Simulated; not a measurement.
## Molecular dynamics, with input and output: BH4O2 (part 1 of 4)

The run: molecular dynamics of BH4O2, multiplicity 2. Method and program: UKS PBE/def2-SVP.

It belongs to a series of runs on one base structure; here: dynamics from the highest image of the converged band.

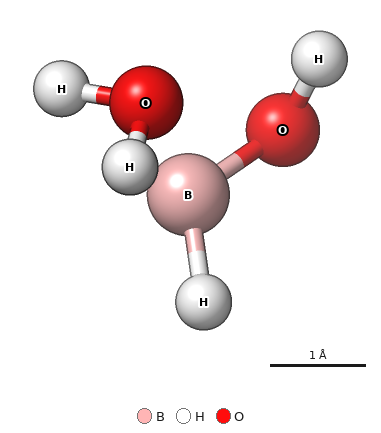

Figure 1. The starting structure (ball-and-stick view, seen at a tilt).

### Key numbers

| quantity | value |
| --- | --- |
| outcome | finished |
| mean temperature over the second half | 256 K |
| trajectory | 200 steps, 100 fs |
| ensemble | nve |
| temperature in the input | 100.0 K |
| time step | 0.5 fs |
| potential energy (last step) | −4824.9866 eV |
| mean-field energy (last step) | −4824.9866 eV |
| ⟨S²⟩ (last step) | 0.752 |
| largest force (length of the vector) (last step) | 0.966 eV/Å |
| hardware | 1 thread of Arm Neoverse V1, 24 GiB of memory available, shared host |
| wall time | 6.4 min |
| peak memory | 0.1 GiB |

### Remarks

So short a trajectory is not equilibrated.

### The input
```yaml
crystal:
  periodic: [false, false, false]
  atoms:
    - { symbol: B, position_ang: [-0.068731, 0.139988, 0.107814] }
    - { symbol: H, position_ang: [0.363291, 0.570768, 2.04324] }
    - { symbol: O, position_ang: [0.971507, -0.319969, -0.680203] }
    - { symbol: H, position_ang: [1.56218, -0.954996, -0.239394] }
    - { symbol: H, position_ang: [-1.239807, -0.199531, -0.066869] }
    - { symbol: O, position_ang: [0.250132, -0.383854, 1.802928] }
    - { symbol: H, position_ang: [-0.64147, -0.605404, 2.149683] }
magnetization:
  spin_polarized: true
  initial_magnetization: 1
basis:
  gaussian: { orbitals: def2-SVP }
hamiltonian:
  xc: pbe
md:
  timestep: 0.5
  n_steps: 200
  ensemble: nve
  temperature: 100.0
  initial_velocities: maxwell_boltzmann
  seed: 9063
```

Command:
```bash
dft run input.yaml --threads 1 --pin off --max-ram 2048MiB --backend cpu --events-out ev --progress --plain --runs-dir out
```

### Output
```
Engine: dft, aarch64-unknown-linux-gnu
Functional definition: PBE
  parameter kappa = 0.804
  parameter beta = 0.06672455060314922
  exchange = pbe_x(kappa = kappa, mu = beta*pi^2/3)
  correlation = pbe_c(beta = beta)
672 factors; their error is unknown
mean field evaluation 1: about -4817.8117 eV, gradient 4.4e1 eV
mean field evaluation 2: about -4781.8901 eV, gradient 9.7e1 eV
mean field evaluation 4: about -4824.5847 eV, gradient 8.8e0 eV
mean field evaluation 8: about -4824.8546 eV, gradient 1.3e-1 eV
mean field evaluation 16: about -4824.8357 eV, gradient 4.2e-5 eV
mean field -4824.83566908 eV, -177.3094404475 hartree, gradient 4.2e-5 eV, S^2 0.751791; 1 other end points of the search recorded, 0 dependent functions left out
the calculation of the forces begins
reference -4824.83570049 eV, -177.3094416019 hartree; 13, 12 occupied and 49, 50 virtual orbitals, 672 factors
md step     0: t =     0.00 fs  T =   100.0 K  F+E_penalty+E_count = -4824.83566908 eV  E_kin = 0.064630 eV  conserved = -4824.77103908 eV  (40 SCF iters)
these checks for a lower state are left out or cut short: starts, cluster_reference, orbital_swaps, neighbouring_geometries, increment
672 factors; their error is unknown
mean field -4824.83485955 eV, -177.3094106980 hartree, gradient 2.4e-5 eV, S^2 0.751802; 0 other end points of the search recorded, 0 dependent functions left out
the calculation of the forces begins
reference -4824.83489101 eV, -177.3094118542 hartree; 13, 12 occupied and 49, 50 virtual orbitals, 672 factors
md step     1: t =     0.50 fs  T =    98.8 K  F+E_penalty+E_count = -4824.83485955 eV  E_kin = 0.063838 eV  conserved = -4824.77102121 eV  (30 SCF iters)
[... from here on the SCF iterations and repeated set-up lines of each step are left out, up to the last step ...]
md step     2: t =     1.00 fs  T =    95.5 K  F+E_penalty+E_count = -4824.83270540 eV  E_kin = 0.061727 eV  conserved = -4824.77097796 eV  (31 SCF iters)
md step     3: t =     1.50 fs  T =    91.2 K  F+E_penalty+E_count = -4824.82987858 eV  E_kin = 0.058952 eV  conserved = -4824.77092696 eV  (31 SCF iters)
md step     4: t =     2.00 fs  T =    87.1 K  F+E_penalty+E_count = -4824.82717804 eV  E_kin = 0.056292 eV  conserved = -4824.77088649 eV  (30 SCF iters)
md step     5: t =     2.50 fs  T =    84.1 K  F+E_penalty+E_count = -4824.82524029 eV  E_kin = 0.054371 eV  conserved = -4824.77086954 eV  (31 SCF iters)
md step     6: t =     3.00 fs  T =    82.7 K  F+E_penalty+E_count = -4824.82433114 eV  E_kin = 0.053451 eV  conserved = -4824.77088045 eV  (31 SCF iters)
md step     7: t =     3.50 fs  T =    82.6 K  F+E_penalty+E_count = -4824.82427709 eV  E_kin = 0.053363 eV  conserved = -4824.77091359 eV  (31 SCF iters)
md step     8: t =     4.00 fs  T =    82.9 K  F+E_penalty+E_count = -4824.82455331 eV  E_kin = 0.053598 eV  conserved = -4824.77095540 eV  (30 SCF iters)
md step     9: t =     4.50 fs  T =    82.8 K  F+E_penalty+E_count = -4824.82449923 eV  E_kin = 0.053511 eV  conserved = -4824.77098832 eV  (31 SCF iters)
md step    10: t =     5.00 fs  T =    81.4 K  F+E_penalty+E_count = -4824.82359518 eV  E_kin = 0.052598 eV  conserved = -4824.77099709 eV  (30 SCF iters)
md step    11: t =     5.50 fs  T =    78.5 K  F+E_penalty+E_count = -4824.82170094 eV  E_kin = 0.050726 eV  conserved = -4824.77097503 eV  (31 SCF iters)
md step    12: t =     6.00 fs  T =    74.6 K  F+E_penalty+E_count = -4824.81915502 eV  E_kin = 0.048226 eV  conserved = -4824.77092874 eV  (31 SCF iters)
md step    13: t =     6.50 fs  T =    70.9 K  F+E_penalty+E_count = -4824.81667119 eV  E_kin = 0.045795 eV  conserved = -4824.77087620 eV  (30 SCF iters)
md step    14: t =     7.00 fs  T =    68.4 K  F+E_penalty+E_count = -4824.81505841 eV  E_kin = 0.044219 eV  conserved = -4824.77083950 eV  (31 SCF iters)
md step    15: t =     7.50 fs  T =    68.2 K  F+E_penalty+E_count = -4824.81488214 eV  E_kin = 0.044048 eV  conserved = -4824.77083382 eV  (30 SCF iters)
md step    16: t =     8.00 fs  T =    70.2 K  F+E_penalty+E_count = -4824.81623206 eV  E_kin = 0.045372 eV  conserved = -4824.77085973 eV  (30 SCF iters)
md step    17: t =     8.50 fs  T =    74.0 K  F+E_penalty+E_count = -4824.81871264 eV  E_kin = 0.047809 eV  conserved = -4824.77090324 eV  (31 SCF iters)
md step    18: t =     9.00 fs  T =    78.5 K  F+E_penalty+E_count = -4824.82165564 eV  E_kin = 0.050712 eV  conserved = -4824.77094372 eV  (31 SCF iters)
md step    19: t =     9.50 fs  T =    82.7 K  F+E_penalty+E_count = -4824.82443764 eV  E_kin = 0.053474 eV  conserved = -4824.77096396 eV  (31 SCF iters)
md step    20: t =    10.00 fs  T =    86.3 K  F+E_penalty+E_count = -4824.82674652 eV  E_kin = 0.055789 eV  conserved = -4824.77095743 eV  (31 SCF iters)
md step    21: t =    10.50 fs  T =    89.4 K  F+E_penalty+E_count = -4824.82868562 eV  E_kin = 0.057756 eV  conserved = -4824.77092927 eV  (31 SCF iters)
md step    22: t =    11.00 fs  T =    92.5 K  F+E_penalty+E_count = -4824.83069699 eV  E_kin = 0.059804 eV  conserved = -4824.77089251 eV  (31 SCF iters)
md step    23: t =    11.50 fs  T =    96.7 K  F+E_penalty+E_count = -4824.83336149 eV  E_kin = 0.062500 eV  conserved = -4824.77086161 eV  (31 SCF iters)
md step    24: t =    12.00 fs  T =   102.6 K  F+E_penalty+E_count = -4824.83717085 eV  E_kin = 0.066323 eV  conserved = -4824.77084748 eV  (31 SCF iters)
md step    25: t =    12.50 fs  T =   110.6 K  F+E_penalty+E_count = -4824.84235459 eV  E_kin = 0.071500 eV  conserved = -4824.77085417 eV  (29 SCF iters)
md step    26: t =    13.00 fs  T =   120.6 K  F+E_penalty+E_count = -4824.84881395 eV  E_kin = 0.077936 eV  conserved = -4824.77087837 eV  (30 SCF iters)
md step    27: t =    13.50 fs  T =   131.9 K  F+E_penalty+E_count = -4824.85617288 eV  E_kin = 0.085262 eV  conserved = -4824.77091109 eV  (30 SCF iters)
md step    28: t =    14.00 fs  T =   143.9 K  F+E_penalty+E_count = -4824.86391961 eV  E_kin = 0.092979 eV  conserved = -4824.77094105 eV  (30 SCF iters)
md step    29: t =    14.50 fs  T =   155.7 K  F+E_penalty+E_count = -4824.87158489 eV  E_kin = 0.100626 eV  conserved = -4824.77095894 eV  (30 SCF iters)
md step    30: t =    15.00 fs  T =   167.0 K  F+E_penalty+E_count = -4824.87889001 eV  E_kin = 0.107929 eV  conserved = -4824.77096089 eV  (30 SCF iters)
md step    31: t =    15.50 fs  T =   177.7 K  F+E_penalty+E_count = -4824.88580920 eV  E_kin = 0.114859 eV  conserved = -4824.77095003 eV  (29 SCF iters)
md step    32: t =    16.00 fs  T =   188.1 K  F+E_penalty+E_count = -4824.89252436 eV  E_kin = 0.121590 eV  conserved = -4824.77093467 eV  (30 SCF iters)
md step    33: t =    16.50 fs  T =   198.6 K  F+E_penalty+E_count = -4824.89929897 eV  E_kin = 0.128375 eV  conserved = -4824.77092441 eV  (30 SCF iters)
md step    34: t =    17.00 fs  T =   209.5 K  F+E_penalty+E_count = -4824.90633237 eV  E_kin = 0.135407 eV  conserved = -4824.77092528 eV  (29 SCF iters)
md step    35: t =    17.50 fs  T =   220.8 K  F+E_penalty+E_count = -4824.91366139 eV  E_kin = 0.142723 eV  conserved = -4824.77093851 eV  (30 SCF iters)
md step    36: t =    18.00 fs  T =   232.4 K  F+E_penalty+E_count = -4824.92114008 eV  E_kin = 0.150180 eV  conserved = -4824.77096047 eV  (30 SCF iters)
md step    37: t =    18.50 fs  T =   243.7 K  F+E_penalty+E_count = -4824.92849248 eV  E_kin = 0.157507 eV  conserved = -4824.77098504 eV  (30 SCF iters)
md step    38: t =    19.00 fs  T =   254.4 K  F+E_penalty+E_count = -4824.93540421 eV  E_kin = 0.164398 eV  conserved = -4824.77100605 eV  (29 SCF iters)
md step    39: t =    19.50 fs  T =   264.0 K  F+E_penalty+E_count = -4824.94161443 eV  E_kin = 0.170595 eV  conserved = -4824.77101925 eV  (29 SCF iters)
md step    40: t =    20.00 fs  T =   272.2 K  F+E_penalty+E_count = -4824.94697834 eV  E_kin = 0.175955 eV  conserved = -4824.77102320 eV  (29 SCF iters)
md step    41: t =    20.50 fs  T =   279.2 K  F+E_penalty+E_count = -4824.95148424 eV  E_kin = 0.180464 eV  conserved = -4824.77101981 eV  (29 SCF iters)
md step    42: t =    21.00 fs  T =   285.0 K  F+E_penalty+E_count = -4824.95522348 eV  E_kin = 0.184211 eV  conserved = -4824.77101270 eV  (30 SCF iters)
md step    43: t =    21.50 fs  T =   289.8 K  F+E_penalty+E_count = -4824.95833187 eV  E_kin = 0.187326 eV  conserved = -4824.77100582 eV  (29 SCF iters)
md step    44: t =    22.00 fs  T =   293.9 K  F+E_penalty+E_count = -4824.96092885 eV  E_kin = 0.189927 eV  conserved = -4824.77100156 eV  (30 SCF iters)
md step    45: t =    22.50 fs  T =   297.2 K  F+E_penalty+E_count = -4824.96308244 eV  E_kin = 0.192083 eV  conserved = -4824.77099983 eV  (29 SCF iters)
md step    46: t =    23.00 fs  T =   299.9 K  F+E_penalty+E_count = -4824.96481301 eV  E_kin = 0.193814 eV  conserved = -4824.77099852 eV  (29 SCF iters)
md step    47: t =    23.50 fs  T =   301.9 K  F+E_penalty+E_count = -4824.96612878 eV  E_kin = 0.195134 eV  conserved = -4824.77099517 eV  (30 SCF iters)
md step    48: t =    24.00 fs  T =   303.4 K  F+E_penalty+E_count = -4824.96706722 eV  E_kin = 0.196078 eV  conserved = -4824.77098893 eV  (29 SCF iters)
md step    49: t =    24.50 fs  T =   304.4 K  F+E_penalty+E_count = -4824.96771148 eV  E_kin = 0.196730 eV  conserved = -4824.77098169 eV  (29 SCF iters)
md step    50: t =    25.00 fs  T =   305.1 K  F+E_penalty+E_count = -4824.96816616 eV  E_kin = 0.197189 eV  conserved = -4824.77097711 eV  (30 SCF iters)
md step    51: t =    25.50 fs  T =   305.6 K  F+E_penalty+E_count = -4824.96850644 eV  E_kin = 0.197529 eV  conserved = -4824.77097770 eV  (30 SCF iters)
md step    52: t =    26.00 fs  T =   306.0 K  F+E_penalty+E_count = -4824.96874360 eV  E_kin = 0.197762 eV  conserved = -4824.77098205 eV  (29 SCF iters)
md step    53: t =    26.50 fs  T =   306.1 K  F+E_penalty+E_count = -4824.96884898 eV  E_kin = 0.197865 eV  conserved = -4824.77098425 eV  (30 SCF iters)
md step    54: t =    27.00 fs  T =   306.1 K  F+E_penalty+E_count = -4824.96884094 eV  E_kin = 0.197864 eV  conserved = -4824.77097724 eV  (29 SCF iters)
md step    55: t =    27.50 fs  T =   306.2 K  F+E_penalty+E_count = -4824.96888322 eV  E_kin = 0.197925 eV  conserved = -4824.77095865 eV  (28 SCF iters)
md step    56: t =    28.00 fs  T =   306.9 K  F+E_penalty+E_count = -4824.96931327 eV  E_kin = 0.198379 eV  conserved = -4824.77093380 eV  (30 SCF iters)
md step    57: t =    28.50 fs  T =   308.9 K  F+E_penalty+E_count = -4824.97055576 eV  E_kin = 0.199642 eV  conserved = -4824.77091370 eV  (29 SCF iters)
md step    58: t =    29.00 fs  T =   312.6 K  F+E_penalty+E_count = -4824.97295253 eV  E_kin = 0.202044 eV  conserved = -4824.77090860 eV  (29 SCF iters)
md step    59: t =    29.50 fs  T =   318.2 K  F+E_penalty+E_count = -4824.97660519 eV  E_kin = 0.205683 eV  conserved = -4824.77092180 eV  (29 SCF iters)
md step    60: t =    30.00 fs  T =   325.5 K  F+E_penalty+E_count = -4824.98132272 eV  E_kin = 0.210375 eV  conserved = -4824.77094797 eV  (29 SCF iters)
md step    61: t =    30.50 fs  T =   333.8 K  F+E_penalty+E_count = -4824.98670033 eV  E_kin = 0.215724 eV  conserved = -4824.77097664 eV  (29 SCF iters)
md step    62: t =    31.00 fs  T =   342.4 K  F+E_penalty+E_count = -4824.99227928 eV  E_kin = 0.221281 eV  conserved = -4824.77099778 eV  (30 SCF iters)
md step    63: t =    31.50 fs  T =   350.8 K  F+E_penalty+E_count = -4824.99770509 eV  E_kin = 0.226700 eV  conserved = -4824.77100552 eV  (29 SCF iters)
md step    64: t =    32.00 fs  T =   358.7 K  F+E_penalty+E_count = -4825.00282369 eV  E_kin = 0.231824 eV  conserved = -4824.77099955 eV  (30 SCF iters)
md step    65: t =    32.50 fs  T =   366.3 K  F+E_penalty+E_count = -4825.00769432 eV  E_kin = 0.236711 eV  conserved = -4824.77098376 eV  (28 SCF iters)
md step    66: t =    33.00 fs  T =   373.8 K  F+E_penalty+E_count = -4825.01253145 eV  E_kin = 0.241566 eV  conserved = -4824.77096523 eV  (30 SCF iters)
md step    67: t =    33.50 fs  T =   381.6 K  F+E_penalty+E_count = -4825.01759535 eV  E_kin = 0.246643 eV  conserved = -4824.77095276 eV  (30 SCF iters)
md step    68: t =    34.00 fs  T =   390.1 K  F+E_penalty+E_count = -4825.02305557 eV  E_kin = 0.252101 eV  conserved = -4824.77095465 eV  (30 SCF iters)
md step    69: t =    34.50 fs  T =   399.0 K  F+E_penalty+E_count = -4825.02886305 eV  E_kin = 0.257887 eV  conserved = -4824.77097559 eV  (30 SCF iters)
md step    70: t =    35.00 fs  T =   408.0 K  F+E_penalty+E_count = -4825.03468329 eV  E_kin = 0.263671 eV  conserved = -4824.77101276 eV  (30 SCF iters)
md step    71: t =    35.50 fs  T =   416.0 K  F+E_penalty+E_count = -4825.03994659 eV  E_kin = 0.268893 eV  conserved = -4824.77105396 eV  (30 SCF iters)
md step    72: t =    36.00 fs  T =   422.3 K  F+E_penalty+E_count = -4825.04403613 eV  E_kin = 0.272955 eV  conserved = -4824.77108154 eV  (28 SCF iters)
md step    73: t =    36.50 fs  T =   426.2 K  F+E_penalty+E_count = -4825.04655643 eV  E_kin = 0.275476 eV  conserved = -4824.77108066 eV  (28 SCF iters)
md step    74: t =    37.00 fs  T =   427.8 K  F+E_penalty+E_count = -4825.04755005 eV  E_kin = 0.276501 eV  conserved = -4824.77104948 eV  (28 SCF iters)
md step    75: t =    37.50 fs  T =   427.8 K  F+E_penalty+E_count = -4825.04751456 eV  E_kin = 0.276511 eV  conserved = -4824.77100311 eV  (29 SCF iters)
md step    76: t =    38.00 fs  T =   427.4 K  F+E_penalty+E_count = -4825.04716595 eV  E_kin = 0.276199 eV  conserved = -4824.77096667 eV  (28 SCF iters)
md step    77: t =    38.50 fs  T =   427.2 K  F+E_penalty+E_count = -4825.04705553 eV  E_kin = 0.276095 eV  conserved = -4824.77096058 eV  (29 SCF iters)
md step    78: t =    39.00 fs  T =   427.5 K  F+E_penalty+E_count = -4825.04726126 eV  E_kin = 0.276273 eV  conserved = -4824.77098799 eV  (29 SCF iters)
md step    79: t =    39.50 fs  T =   427.5 K  F+E_penalty+E_count = -4825.04733994 eV  E_kin = 0.276307 eV  conserved = -4824.77103338 eV  (29 SCF iters)
md step    80: t =    40.00 fs  T =   426.3 K  F+E_penalty+E_count = -4825.04656168 eV  E_kin = 0.275489 eV  conserved = -4824.77107285 eV  (29 SCF iters)
md step    81: t =    40.50 fs  T =   422.7 K  F+E_penalty+E_count = -4825.04427692 eV  E_kin = 0.273190 eV  conserved = -4824.77108730 eV  (29 SCF iters)
md step    82: t =    41.00 fs  T =   416.4 K  F+E_penalty+E_count = -4825.04021628 eV  E_kin = 0.269146 eV  conserved = -4824.77107041 eV  (29 SCF iters)
md step    83: t =    41.50 fs  T =   407.8 K  F+E_penalty+E_count = -4825.03459697 eV  E_kin = 0.263568 eV  conserved = -4824.77102896 eV  (29 SCF iters)
md step    84: t =    42.00 fs  T =   397.7 K  F+E_penalty+E_count = -4825.02802393 eV  E_kin = 0.257046 eV  conserved = -4824.77097830 eV  (28 SCF iters)
md step    85: t =    42.50 fs  T =   387.3 K  F+E_penalty+E_count = -4825.02125223 eV  E_kin = 0.250316 eV  conserved = -4824.77093635 eV  (28 SCF iters)
md step    86: t =    43.00 fs  T =   377.5 K  F+E_penalty+E_count = -4825.01490450 eV  E_kin = 0.243986 eV  conserved = -4824.77091828 eV  (28 SCF iters)
md step    87: t =    43.50 fs  T =   368.7 K  F+E_penalty+E_count = -4825.00923434 eV  E_kin = 0.238303 eV  conserved = -4824.77093101 eV  (28 SCF iters)
md step    88: t =    44.00 fs  T =   360.6 K  F+E_penalty+E_count = -4825.00402060 eV  E_kin = 0.233051 eV  conserved = -4824.77096951 eV  (29 SCF iters)
md step    89: t =    44.50 fs  T =   352.2 K  F+E_penalty+E_count = -4824.99865127 eV  E_kin = 0.227635 eV  conserved = -4824.77101620 eV  (29 SCF iters)
md step    90: t =    45.00 fs  T =   342.5 K  F+E_penalty+E_count = -4824.99239982 eV  E_kin = 0.221353 eV  conserved = -4824.77104662 eV  (30 SCF iters)
md step    91: t =    45.50 fs  T =   330.7 K  F+E_penalty+E_count = -4824.98480268 eV  E_kin = 0.213762 eV  conserved = -4824.77104087 eV  (29 SCF iters)
md step    92: t =    46.00 fs  T =   317.1 K  F+E_penalty+E_count = -4824.97595892 eV  E_kin = 0.204963 eV  conserved = -4824.77099615 eV  (28 SCF iters)
md step    93: t =    46.50 fs  T =   302.7 K  F+E_penalty+E_count = -4824.96656309 eV  E_kin = 0.195631 eV  conserved = -4824.77093214 eV  (30 SCF iters)
md step    94: t =    47.00 fs  T =   288.9 K  F+E_penalty+E_count = -4824.95760083 eV  E_kin = 0.186719 eV  conserved = -4824.77088188 eV  (27 SCF iters)
md step    95: t =    47.50 fs  T =   276.9 K  F+E_penalty+E_count = -4824.94984713 eV  E_kin = 0.178975 eV  conserved = -4824.77087204 eV  (27 SCF iters)
md step    96: t =    48.00 fs  T =   267.0 K  F+E_penalty+E_count = -4824.94346189 eV  E_kin = 0.172556 eV  conserved = -4824.77090612 eV  (28 SCF iters)
md step    97: t =    48.50 fs  T =   258.3 K  F+E_penalty+E_count = -4824.93793417 eV  E_kin = 0.166971 eV  conserved = -4824.77096312 eV  (28 SCF iters)
md step    98: t =    49.00 fs  T =   249.7 K  F+E_penalty+E_count = -4824.93239805 eV  E_kin = 0.161387 eV  conserved = -4824.77101151 eV  (28 SCF iters)
md step    99: t =    49.50 fs  T =   240.0 K  F+E_penalty+E_count = -4824.92611100 eV  E_kin = 0.155083 eV  conserved = -4824.77102773 eV  (27 SCF iters)
md step   100: t =    50.00 fs  T =   228.7 K  F+E_penalty+E_count = -4824.91881986 eV  E_kin = 0.147814 eV  conserved = -4824.77100621 eV  (28 SCF iters)
md step   101: t =    50.50 fs  T =   216.5 K  F+E_penalty+E_count = -4824.91085443 eV  E_kin = 0.139896 eV  conserved = -4824.77095845 eV  (28 SCF iters)
md step   102: t =    51.00 fs  T =   204.3 K  F+E_penalty+E_count = -4824.90295371 eV  E_kin = 0.132048 eV  conserved = -4824.77090562 eV  (27 SCF iters)
md step   103: t =    51.50 fs  T =   193.5 K  F+E_penalty+E_count = -4824.89593679 eV  E_kin = 0.125067 eV  conserved = -4824.77086967 eV  (28 SCF iters)
md step   104: t =    52.00 fs  T =   184.9 K  F+E_penalty+E_count = -4824.89035706 eV  E_kin = 0.119491 eV  conserved = -4824.77086583 eV  (28 SCF iters)
md step   105: t =    52.50 fs  T =   178.5 K  F+E_penalty+E_count = -4824.88626188 eV  E_kin = 0.115364 eV  conserved = -4824.77089755 eV  (28 SCF iters)
```
